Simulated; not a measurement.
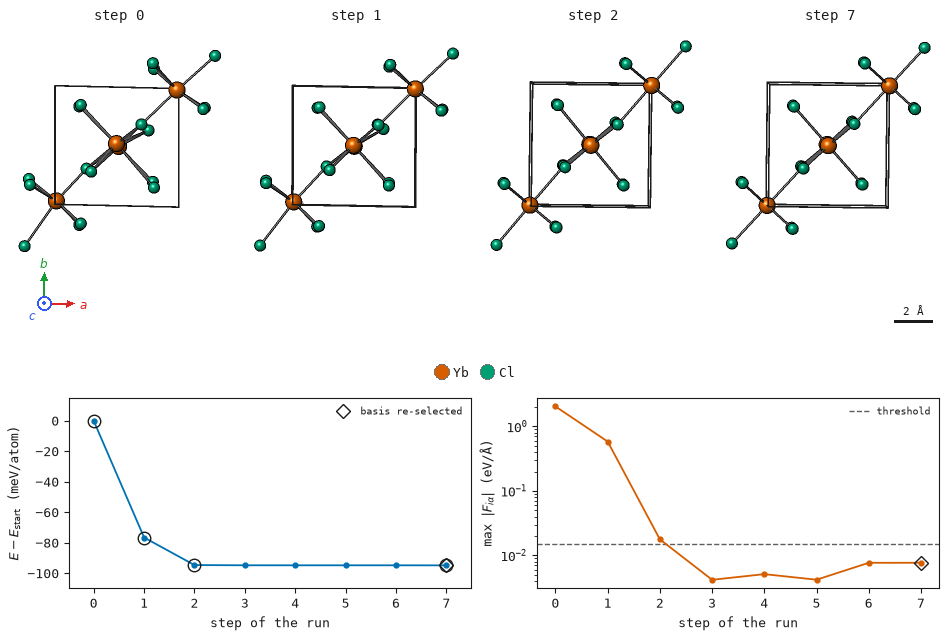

Frames of a relaxation of solid YbCl$_{2}$ (a generated structure, set up in P1) (coarse preliminary run), marked on the history of the run. The picture is a ball-and-stick view of the cell of the calculation, seen along the c axis.

Level of theory: DFT PBE, scalar-relativistic, plane waves, PAW.

Input
```yaml
crystal:
  lattice:
    - [6.659314406, -0.0749512242, -0.0993018554]
    - [-0.0763453997, 6.3692155802, 0.0934379693]
    - [-0.1288303118, 0.1190090377, 8.3336869008]
  atoms:
    - { symbol: Yb, position: [0.0112238957, 0.0290515967, 0.481602765] }
    - { symbol: Yb, position: [-0.0149817641, -0.0130830331, 0.9879693428] }
    - { symbol: Yb, position: [0.5136652191, 0.4999434531, 0.2673656974] }
    - { symbol: Yb, position: [0.4963451636, 0.5233907572, 0.7564730374] }
    - { symbol: Cl, position: [0.2547682675, 0.306714988, 0.5046545421] }
    - { symbol: Cl, position: [0.2923075436, 0.2824173167, 1.0023019491] }
    - { symbol: Cl, position: [0.697520745, 0.6898248782, -0.0088355448] }
    - { symbol: Cl, position: [0.7552443004, 0.640921545, 0.5023935537] }
    - { symbol: Cl, position: [0.7899883437, 0.208402244, 0.2533829812] }
    - { symbol: Cl, position: [0.798834126, 0.1595537139, 0.7552192879] }
    - { symbol: Cl, position: [0.196571531, 0.8304433211, 0.262533306] }
    - { symbol: Cl, position: [0.2085126285, 0.8424192191, 0.7349390823] }
basis:
  ecutwfc: 420
kpoints:
  mp_grid: { grid: [2, 2, 2] }
hamiltonian:
  xc: pbe
scf:
  occupations: { method: gaussian, width: 0.1 }
output:
  forces: true
  stress: true
  eigenvalues: true
relax:
  adjacent_minimum: "off"
  f_tol: 0.015
  max_steps: 120
  cell: { stress_tol: 0.15 }
```

Launched with:
```bash
dft run input.yaml --threads 1 --pin off --max-ram 2560MiB --backend cpu --events-out ev --progress --plain --runs-dir out
```

Question: Describe the path.

Answer: Cl8 moves most relative to the cell: 0.41 Å along [−1 1 0]. Largest moves by element: Cl 0.41 Å, Yb 0.25 Å. Cell: a 6.660 → 6.431 Å (−3.4 %), b 6.370 → 6.560 Å (+3.0 %), c 8.336 → 8.354 Å (+0.2 %), α 88.3° → 90.0°, β 91.7° → 90.0°, γ 91.3° → 90.0°. Volume −0.2 %. Some distances before and after: Yb1–Cl5 2.380 → 2.779 Å, Yb4–Cl10 3.107 → 2.782 Å, Yb2–Cl10 2.511 → 2.768 Å, Yb2–Cl9 3.003 → 2.770 Å. Bond angles that change, for instance: Cl6–Yb4–Cl8 162.3° → 179.9°, Cl8–Yb4–Cl10 76.3° → 90.1°, Cl8–Yb4–Cl12 102.2° → 89.9°. The space group (tolerance 0.01 Å) goes from P1 (No. 1) to Pnnm (No. 58). Over 6 accepted moves (7 points after the start) the energy falls by 94.7 meV per atom. The largest force component goes from 2 to 0.0077 eV/Å. Pressure: 1.26 GPa at the start and −0.01 GPa at the end. At 1 point the geometry stayed and the basis and grid were re-selected for the new cell (energy shift of less than 0.05 meV per atom at most each time). Cost: 3.5 min on 1 thread of Arm Neoverse V2 (shared host), peak memory 0.73 GiB. From step 0 to 1: Cl5 moves most (0.19 Å), volume −0.7 %, energy −76.5 meV per atom. From step 1 to 2: Cl6 moves most (0.19 Å), energy −18.1 meV per atom. From step 2 to 7: Cl8 moves most (0.12 Å), volume +0.5 %, energy −0.2 meV per atom.

Limits of the set-up: 4f states are treated without a Hubbard U.
